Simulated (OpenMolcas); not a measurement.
**Excited-state calculation, with input and output: HO (part 1 of 3)**

The run: excited-state calculation of HO, multiplicity 2, SMILES [OH]. Method and program: CASPT2/3-21G (OpenMolcas 26.06).

The geometry comes from this level: PBE0-D4/def2-TZVP.

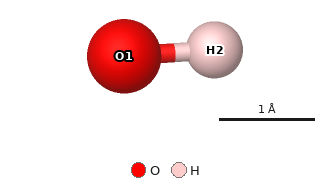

*The structure as given in the input (ball-and-stick view, seen at an oblique angle; atoms are numbered from 1 in the order of the input).*

Input:
```
* HO CASPT2

&GATEWAY
  BASLIB=$CurrDir
  BASISSET
  O.3-21G....
  O1 0.415880 -0.133150 0.214550 angstrom
  End of Basis
  BASISSET
  H.3-21G....
  H2 -0.415880 0.133150 -0.214550 angstrom
  End of Basis

&SEWARD

&RASSCF
  FILEORB=$CurrDir/step2.RasOrb
  SPIN=2
  NACTEL=7 0 0
  INACTIVE=1
  RAS2=5
  CIROOT=4 4 1
  ORBLISTING=Nothing

&CASPT2
  XMULTISTATE=all
  IMAGINARY=0.2
  FROZEN=1

&RASSI
  NROFJOBIPHS=1 all
  IPHNAMES
  JOBMIX
  EJOB
```

Hardware: 1 thread of Intel Xeon @ 2.50GHz (Skylake/Cascade Lake), 176 GiB of memory available, shared host.

Run as:
```bash
export MOLCAS_MEM=1860
pymolcas step10.input > step10.log
```

The program's output:
```
--- Start Module: gateway ---

                                              &GATEWAY

                       available to each process: 1.9 GB of memory, 1 thread

 Basis Set     1 Label: O.3-21G....
 Basis set is read from library:.
 basistype.tbl is not found

 Basis Set     2 Label: H.3-21G....
 Basis set is read from library:.
 basistype.tbl is not found

++    Symmetry information:
      ---------------------

                    Character Table for C1

                             E
                    a        1  x, y, xy, Rz, z, xz, Ry, yz, Rx, I
--

++    Basis set information:
      ----------------------

      Basis set label: O.3-21G.........

      Electronic valence basis set:
      ------------------
      Associated Effective Charge   8.000000 au
      Associated Actual Charge      8.000000 au
      Nuclear Model: Point charge

      Shell  nPrim  nBasis  Cartesian Spherical Contaminant
         s       6       3        X
         p       3       2        X

      Basis set label: H.3-21G.........

      Electronic valence basis set:
      ------------------
      Associated Effective Charge   1.000000 au
      Associated Actual Charge      1.000000 au
      Nuclear Model: Point charge

      Shell  nPrim  nBasis  Cartesian Spherical Contaminant
         s       3       2        X
--

++    Molecular structure info:
      -------------------------

                    ************************************************
                    **** Cartesian Coordinates / bohr, angstrom ****
                    ************************************************

     Center  Label                x              y              z                     x              y              z
        1      O1               0.785899      -0.251617       0.405441              0.415880      -0.133150       0.214550
        2      H2              -0.785899       0.251617      -0.405441             -0.415880       0.133150      -0.214550
--

            Nuclear Potential Energy              4.35057424 au

--- Stop Module: gateway /rc=_RC_ALL_IS_WELL_ ---

--- Start Module: seward ---

                                              &SEWARD

                       available to each process: 1.9 GB of memory, 1 thread

               SEWARD will generate:
                  Multipole Moment integrals up to order  2
                  Kinetic Energy integrals
                  Nuclear Attraction integrals (point charge)
                  One-Electron Hamiltonian integrals
                  Velocity integrals
                  Orbital angular momentum around (  0.6927  -0.2218   0.3574 )
                  Velocity quadrupole around (  0.6927  -0.2218   0.3574 )
                  Two-Electron Repulsion integrals

                   Integrals are discarded if absolute value <: 1.00E-14
                   Integral cutoff threshold is set to       <: 1.00E-16

            Nuclear Potential Energy              4.35057424 au

      Basis set specifications :
      Symmetry species         a
      Basis functions           11

--- Stop Module: seward /rc=_RC_ALL_IS_WELL_ ---

--- Start Module: rasscf ---

                                              &RASSCF

                       available to each process: 1.9 GB of memory, 1 thread

      Header of the ONEINT file:
      --------------------------

      OrdInt status: non-squared

      Cartesian coordinates in angstrom:
      -----------------------------------------------------
      No.  Label        X            Y            Z
      -----------------------------------------------------
       1   O1         0.41588000  -0.13315000   0.21455000
       2   H2        -0.41588000   0.13315000  -0.21455000
      -----------------------------------------------------
      Nuclear repulsion energy =    4.35057424

++    Wave function specifications:
      -----------------------------

      Number of closed shell electrons           2
      Number of electrons in active shells       7
      Max number of holes in RAS1 space          0
      Max nr of electrons in RAS3 space          0
      Number of inactive orbitals                1
      Number of active orbitals                  5
      Number of secondary orbitals               5
      Spin quantum number                      0.5
      State symmetry                             1
--

++    Orbital specifications:
      -----------------------

      Symmetry species                           1
                                                 a
      Frozen orbitals                            0
      Inactive orbitals                          1
      Active orbitals                            5
      RAS1 orbitals                              0
      RAS2 orbitals                              5
      RAS3 orbitals                              0
      Secondary orbitals                         5
      Deleted orbitals                           0
      Number of basis functions                 11
--

++    CI expansion specifications:
      ----------------------------

      Number of CSFs                            40
      Number of determinants                    50
      Number of root(s) required                 4
      Root chosen for geometry opt.              4
      CI roots used                              1     2     3     4
      weights                                0.250 0.250 0.250 0.250
      highest root included in the CI            4
      max. size of the explicit Hamiltonian     40
--

++    Optimization specifications:
      ----------------------------

      RASSCF algorithm: Conventional
      Maximum number of macro iterations       200
      Maximum number of SX iterations          100
      Threshold for RASSCF energy            1.000E-08
      Threshold for max MO rotation          1.000E-01
      Threshold for max BLB element          1.000E-04
      Level shift parameter                  5.000E-01
      Make Quasi-Newton update
--

      The MO-coefficients are taken from the file:
      step2.RasOrb
      Title: RASSCF average (pseudo-natural) orbitals

      Total molecular charge    0.00

      ************************************************************************************************************************
      *                                            Wave function control section                                             *
      ************************************************************************************************************************

                                         RASSCF iterations: Energy and convergence statistics
                                         ----------------------------------------------------

          iter iter root      energy       change     param      element    value   shift minimum  type update hh:mm:ss
 Nr of preliminary CI iterations:   1
        1   1   14    0   -74.78697727    0.00E+00  -3.24E-01*   6   7 1  9.84E-02*  0.00   0.00    SX    NO    0:00:00
        2   1   13    0   -74.84708391   -6.01E-02*  9.94E-02    6   7 1  3.95E-02*  0.00   0.00    SX    NO    0:00:00
        3   1   10    0   -74.85324443   -6.16E-03*  4.24E-02    6   7 1  1.72E-02*  0.00   0.00    SX    NO    0:00:00
        4   1   10    0   -74.85430481   -1.06E-03*  1.86E-02    6   7 1  7.52E-03*  0.00   0.00    SX    NO    0:00:00
        5   1    9    0   -74.85450978   -2.05E-04*  1.46E-02    6   7 1  3.36E-03*  0.00   1.81    LS   YES    0:00:00
        6   1    9    0   -74.85456078   -5.10E-05* -5.75E-04    4   8 1 -5.99E-04*  0.00   1.03    QN   YES    0:00:00
        7   1    7    0   -74.85456121   -4.29E-07*  1.66E-04    3  10 1  1.18E-04*  0.00   1.03    QN   YES    0:00:00
        8   1    4    0   -74.85456123   -2.31E-08* -2.66E-05    6  10 1 -1.23E-05   0.00   1.13    QN   YES    0:00:00
        9   1    3    0   -74.85456124   -5.24E-10   1.23E-06    1  11 1  3.01E-06   0.00   1.02    QN   YES    0:00:00
      Convergence after  9 iterations
       10   1    3    0   -74.85456124   -2.71E-12   1.23E-06    1  11 1  2.03E-07   0.00   1.02    QN   YES    0:00:00

      ************************************************************************************************************************
                                                      Wave function printout:
                       occupation of active orbitals, and spin coupling of open shells (u,d: Spin up or down)
      ************************************************************************************************************************

      Note: transformation to natural orbitals
      has been made, which may change the order of the CSFs.

      printout of CI-coefficients larger than  0.05 for root  1
      energy=     -74.981763
      conf/sym  11111     Coeff  Weight
             1  222u0  -0.99331 0.98667
             9  2u2ud   0.05395 0.00291
            22  202u2  -0.07950 0.00632

      printout of CI-coefficients larger than  0.05 for root  2
      energy=     -74.981763
      conf/sym  11111     Coeff  Weight
             3  22u20   0.99331 0.98667
            27  2uu2d  -0.05395 0.00291
            35  20u22   0.07950 0.00632

      printout of CI-coefficients larger than  0.05 for root  3
      energy=     -74.808310
      conf/sym  11111     Coeff  Weight
             7  2u220   0.99395 0.98794
            21  2022u   0.05495 0.00302
            23  ud22u   0.06900 0.00476

      printout of CI-coefficients larger than  0.05 for root  4
      energy=     -74.646408
      conf/sym  11111     Coeff  Weight
             5  22uud  -0.97999 0.96038
            18  2udu2   0.15370 0.02362
            20  u2du2   0.07806 0.00609
            28  2uud2  -0.08874 0.00787

      Natural orbitals and occupation numbers for root  1
      sym 1:   1.999381   1.980601   1.999674   1.000000   0.020343

      Natural orbitals and occupation numbers for root  2
      sym 1:   1.999381   1.980601   1.000000   1.999674   0.020343

      Natural orbitals and occupation numbers for root  3
      sym 1:   1.992771   0.999660   1.999205   1.999205   0.009160

      Natural orbitals and occupation numbers for root  4
      sym 1:   2.000000   2.000000   1.000000   1.000000   1.000000

      ************************************************************************************************************************
      *                                                    Final results                                                     *
      ************************************************************************************************************************

++    Final optimization conditions:
      ------------------------------

      Average CI energy                             -74.85456124
      RASSCF energy for state  4                    -74.64640795
      Super-CI energy                                -0.00000000
      RASSCF energy change                           -0.00000000
      Max change in MO coefficients               1.991E-06
      Max non-diagonal density matrix element     1.230E-06
      Maximum BLB matrix element                  2.029E-07
      (orbital pair   1,  11 in symmetry   1)
      Norm of electronic gradient            2.127E-01
--

      Final state energy(ies):
      ------------------------

::    RASSCF root number  1 Total energy:    -74.98176347
::    RASSCF root number  2 Total energy:    -74.98176347
::    RASSCF root number  3 Total energy:    -74.80831005
::    RASSCF root number  4 Total energy:    -74.64640795
      Von Neumann Entropy (Root   1) =  0.58193

      Mulliken population analysis for root number:  1
      -----------------------------------------------

++    Molecular charges:
      ------------------

      Mulliken charges per centre
      ---------------------------

                O1      H2
      Total    8.3280  0.6720

      N-E     -0.3280  0.3280

      Total electronic charge=    9.000000

      Total            charge=   -0.000000
--

      Expectation values of various properties for root number:  1
      -----------------------------------------------------------

++    Molecular properties:
      ---------------------

      Charge (e):
                      =   -0.0000
      Dipole Moment (debye):
      Origin of the operator (angstrom)=    0.3666   -0.1174    0.1891
                   X= -1.5098E+00               Y=  4.8338E-01               Z= -7.7890E-01           Total=  1.7663E+00
      Quadrupole Moment (debye*angstrom):
      Origin of the operator (angstrom)=    0.3666   -0.1174    0.1891
                  XX= -4.8185E+00              XY= -2.5312E-01              XZ=  7.0598E-01              YY= -5.1007E+00
                  YZ=  3.9172E-02              ZZ= -5.7174E+00
      In traceless form (debye*angstrom)
                  XX=  5.9056E-01              XY= -3.7968E-01              XZ=  1.0590E+00              YY=  1.6723E-01
                  YZ=  5.8758E-02              ZZ= -7.5778E-01
--

      Mulliken spin population analysis for root number:  1
      ---------------------------------------------------

++    Molecular charges:
      ------------------

      Mulliken spin population per centre
      ---------------------------

                O1      H2
      Total    1.0451 -0.0451

      Total electronic spin=    1.000000
--

      Von Neumann Entropy (Root   2) =  0.58193

      Mulliken population analysis for root number:  2
      -----------------------------------------------

++    Molecular charges:
      ------------------

      Mulliken charges per centre
      ---------------------------

                O1      H2
      Total    8.3280  0.6720

      N-E     -0.3280  0.3280

      Total electronic charge=    9.000000

      Total            charge=   -0.000000
--

      Expectation values of various properties for root number:  2
      -----------------------------------------------------------

++    Molecular properties:
      ---------------------

      Charge (e):
                      =   -0.0000
      Dipole Moment (debye):
      Origin of the operator (angstrom)=    0.3666   -0.1174    0.1891
                   X= -1.5098E+00               Y=  4.8338E-01               Z= -7.7890E-01           Total=  1.7663E+00
      Quadrupole Moment (debye*angstrom):
      Origin of the operator (angstrom)=    0.3666   -0.1174    0.1891
                  XX= -4.6059E+00              XY= -3.3564E-01              XZ=  2.4272E-01              YY= -5.9741E+00
                  YZ= -3.4291E-01              ZZ= -5.0565E+00
      In traceless form (debye*angstrom)
                  XX=  9.0941E-01              XY= -5.0346E-01              XZ=  3.6408E-01              YY= -1.1429E+00
                  YZ= -5.1437E-01              ZZ=  2.3349E-01
--
```

Time and hardware: the OpenMolcas run behind this (2 atoms in its input) needed 3.9 s of wall time on one thread of Intel Xeon Platinum 8259CL (Skylake/Cascade Lake). The machine was shared with other jobs, which can slow a run.
